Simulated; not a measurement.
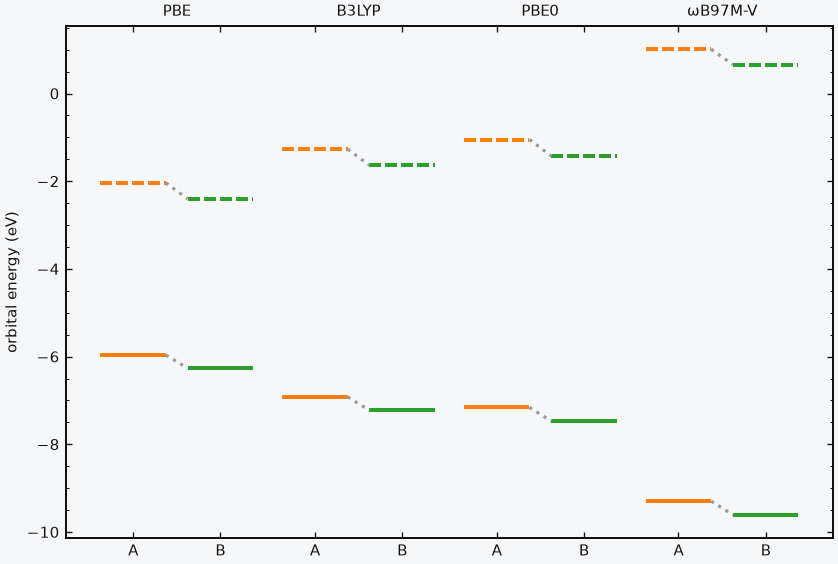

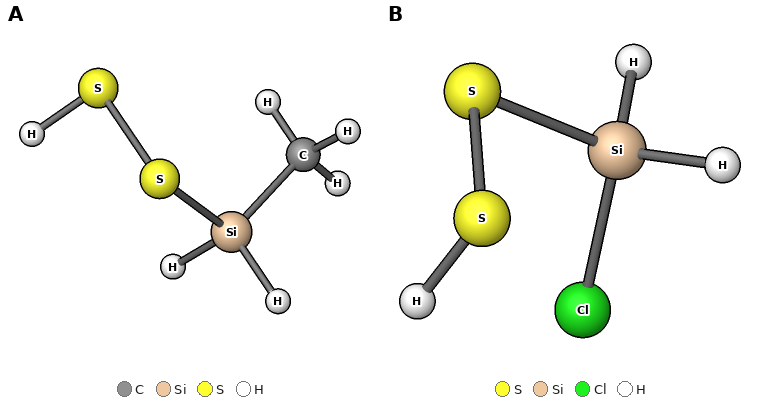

One change: A, CH₆S₂Si (SMILES C[SiH2]SS), becomes B, SiH₃S₂Cl (SMILES SS[SiH2]Cl). CH₃ on Si is replaced by Cl. HOMO (solid) and LUMO (dashed) computed in def2-TZVPP at PBE0-D4/def2-TZVP geometries, both minima by their frequencies, gas phase. Empty levels above zero depend strongly on the basis.

What does the change do to HOMO and LUMO?

PBE: the HOMO falls by 0.30 eV, the LUMO falls by 0.37 eV, and the separation goes from 3.93 to 3.86 eV. B3LYP: the HOMO falls by 0.31 eV, the LUMO falls by 0.37 eV, and the separation goes from 5.65 to 5.59 eV. PBE0: the HOMO falls by 0.31 eV, the LUMO falls by 0.38 eV, and the separation goes from 6.11 to 6.05 eV. ωB97M-V: the HOMO falls by 0.31 eV, the LUMO falls by 0.35 eV, and the separation goes from 10.31 to 10.27 eV.

Do the functionals agree on the effect?

They agree on the direction for both levels; the HOMO shift lies between −0.31 and −0.30 eV and the LUMO shift between −0.38 and −0.35 eV, while the separations themselves differ by up to 6.4 eV between functionals.

Known limits of this run: one conformer of each flexible molecule.
